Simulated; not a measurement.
## ZnHSBr: single-point calculation

System: ZnHSBr, multiplicity 3, SMILES [SH][Zn][Br].
Method: HF/3-21G, UHF.

The geometry is that of the parent species in another charge or spin state. The geometry comes from this level: PBE0-D4/def2-TZVP.

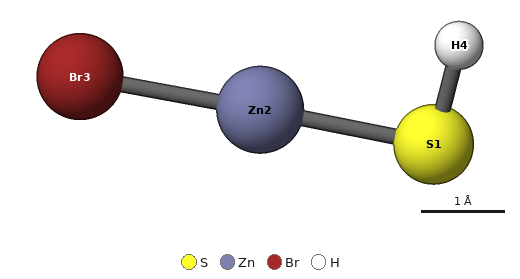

Fig. 1: The input geometry (ball-and-stick view, seen at a tilt; atoms are numbered from 1 in the order of the input). Sticks mark near contacts.

Input file
```yaml
crystal:
  periodic: [false, false, false]
  atoms:
    - {symbol: S, position_ang: [-0.787100, 1.127200, -0.893500]}
    - {symbol: Zn, position_ang: [0.018900, -0.640200, 0.042700]}
    - {symbol: Br, position_ang: [0.831800, -2.490800, 0.991900]}
    - {symbol: H, position_ang: [-0.008000, 1.943500, -0.161400]}
basis:
  gaussian:
    orbitals: 3-21G-spherical.json
magnetization:
  spin_polarized: true
  initial_magnetization: 2
hamiltonian:
  xc: hf
accuracy: high
output: {orbitals: {seedname: orbitals}}
```

Machine: 1 thread of Arm Neoverse V2, 24 GiB of memory available, shared host.

Launched with:
```bash
dft run input.yaml --threads 1 --pin off --max-ram 2610MiB --events-out events.jsonl --progress --plain --runs-dir runs
```

What the program printed
```
Functional definition: HF
  name "HF"
  exchange = exact_x
  correlation = 0
1041 factors; integrals over basis functions are off by at most 3.3e-8 eV
mean field evaluation 1: about -128574.6616 eV, gradient 1.2e1 eV
mean field evaluation 2: about -128574.8123 eV, gradient 1.2e1 eV
mean field evaluation 4: about -128576.2224 eV, gradient 1.4e0 eV
mean field evaluation 8: about -128576.2834 eV, gradient 1.9e-1 eV
mean field evaluation 16: about -128576.2896 eV, gradient 1.3e-7 eV
mean field evaluation 32: about -128571.5267 eV, gradient 1.7e1 eV
mean field evaluation 64: about -128576.2836 eV, gradient 1.8e-1 eV
mean field evaluation 96: about -128573.2573 eV, gradient 1.1e1 eV
mean field evaluation 128: about -128575.5124 eV, gradient 1.1e0 eV
mean field evaluation 160: about -128574.3665 eV, gradient 9.9e-1 eV
mean field evaluation 192: about -128574.0020 eV, gradient 8.9e0 eV
mean field evaluation 224: about -128575.3029 eV, gradient 1.9e-3 eV
mean field -128576.28956848 eV, -4725.0914895024 hartree, gradient 3.1e-8 eV, S^2 2.007436; 4 other end points of the search recorded, 0 dependent functions left out
reference -128576.28956848 eV, -4725.0914895024 hartree; 42, 40 occupied and 22, 24 virtual orbitals, 1041 factors
Total energy: -128576.28956848 eV, -4725.0914895024 hartree
```

Results in brief

```tsv
quantity	value
outcome	converged
total energy	−4725.091490 hartree
basis functions	64
⟨S²⟩	2.007
SCF solution under orbital rotations	stable
HOMO (either spin)	−4.77 eV
LUMO (either spin)	−2.54 eV
wall time	9 s
peak memory	0.28 GiB
```
